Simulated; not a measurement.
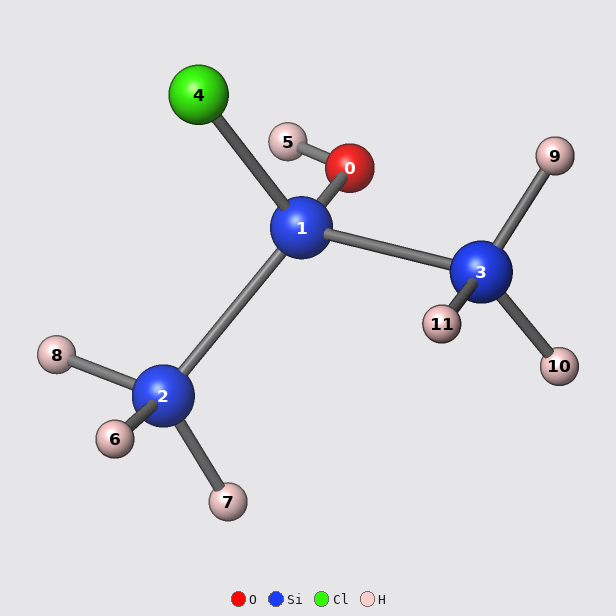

The picture shows the input geometry. Atoms are numbered from 0, in the order of the input.

Input:

```yaml
crystal:
  periodic: [false, false, false]
  atoms:
    - {symbol: O, position_ang: [-1.739706, 0.617225, -0.925103]}
    - {symbol: Si, position_ang: [-0.190704, 0.494613, -0.381895]}
    - {symbol: Si, position_ang: [-0.069965, 0.489749, 1.961661]}
    - {symbol: Si, position_ang: [0.741518, -1.368374, -1.446491]}
    - {symbol: Cl, position_ang: [0.896486, 2.166334, -0.970796]}
    - {symbol: H, position_ang: [-2.270629, 1.352259, -0.611159]}
    - {symbol: H, position_ang: [1.352406, 0.489491, 2.392902]}
    - {symbol: H, position_ang: [-0.748147, -0.713432, 2.515904]}
    - {symbol: H, position_ang: [-0.743654, 1.707456, 2.492069]}
    - {symbol: H, position_ang: [0.696717, -1.188842, -2.920804]}
    - {symbol: H, position_ang: [-0.002051, -2.599813, -1.068920]}
    - {symbol: H, position_ang: [2.154631, -1.501667, -1.003567]}
basis:
  gaussian: {orbitals: "6-31G*"}
hamiltonian: {xc: {name: PBE}, dispersion: d4}
md: {timestep: 0.5 fs, n_steps: 20, ensemble: nvt_langevin, temperature: 300, initial_velocities: maxwell_boltzmann, friction: 0.01, seed: 862}
```

It was started with:

```sh
dft run in.yaml --threads 2 --pin off --events-out ev --progress --plain --max-ram 32768MiB --backend cpu
```

What the program printed (its end):

```
mean field -38296.76627458 eV, -1407.3802021103 hartree, gradient 1.9e-5 eV, S^2 0.000000; 1 other end points of the search recorded, 0 dependent functions left out
the calculation of the forces begins
reference -38296.76631959 eV, -1407.3802037645 hartree; 37, 37 occupied and 68, 68 virtual orbitals, 1292 factors
md step    20: t =    10.00 fs  T =   153.8 K  F+E_penalty+E_count = -38297.11396955 eV  E_kin = 0.238520 eV  (29 SCF iters, 3 dispersion substeps)
Total energy: -38297.11401457 eV, -1407.3929813191 hartree
Atom 0 at    -1.775688     0.579145    -0.906295 Å, force    -0.329452    -0.092866    -0.135691 eV/Å
Atom 1 at    -0.208737     0.479283    -0.349568 Å, force     0.648647    -0.219748    -0.431125 eV/Å
Atom 2 at    -0.042713     0.523429     1.968094 Å, force     0.436674    -0.661071     0.813093 eV/Å
Atom 3 at     0.767691    -1.378921    -1.428644 Å, force    -0.759988    -0.344833     0.235436 eV/Å
Atom 4 at     0.889907     2.169175    -1.009825 Å, force    -0.049554     0.018081     0.094085 eV/Å
Atom 5 at    -2.302771     1.365825    -0.669582 Å, force     0.042299     0.051934     0.086834 eV/Å
Atom 6 at     1.399568     0.392331     2.527677 Å, force    -0.694078     0.226495    -0.419576 eV/Å
Atom 7 at    -0.834400    -0.582717     2.673989 Å, force     0.157603     0.320294    -0.349614 eV/Å
Atom 8 at    -0.665484     1.820624     2.326082 Å, force    -0.036236     0.347902     0.297477 eV/Å
Atom 9 at     0.506294    -1.239943    -2.920239 Å, force     0.355928    -0.047697     0.308709 eV/Å
Atom 10 at    -0.062799    -2.608786    -0.958268 Å, force     0.654041     0.512728    -0.204210 eV/Å
Atom 11 at     2.228860    -1.445379    -0.992286 Å, force    -0.425885    -0.111218    -0.295419 eV/Å
Dipole moment:    -0.216730    -0.064225     0.166713 e Å
```

The calculation finished and met its thresholds.

The run behind this (12 atoms in its input) took 89 s (wall time) on 2 threads (processor not recorded). The program was a development build.
